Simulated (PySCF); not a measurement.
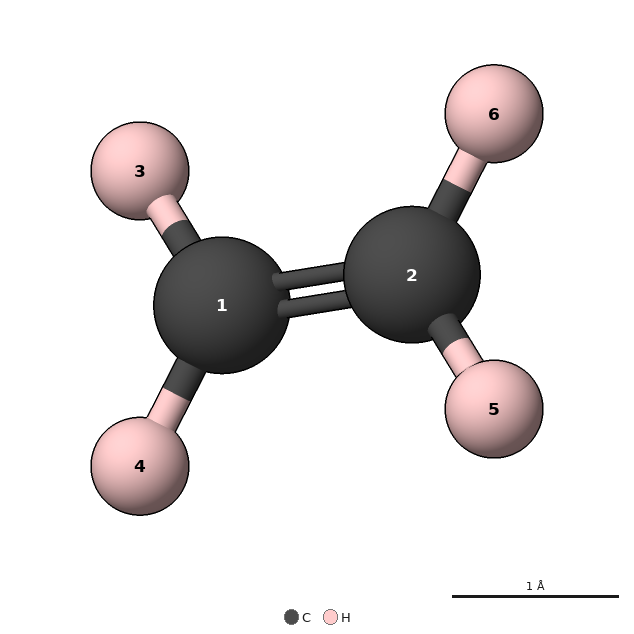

The geometry was computed by an optimisation with PBE0-D3(BJ)/def2-SVP. No frequency run is at hand to confirm it as a minimum.

What is the geometry at C1?

C1 has 3 neighbours (C2 at 1.33, H3 at 1.09, H4 at 1.09 Å); the arrangement is trigonal planar.

The PBE0-D3(BJ)/def2-SVP geometry optimisation behind this (6 atoms in its input) took 1.8 s on one thread (processor not recorded).
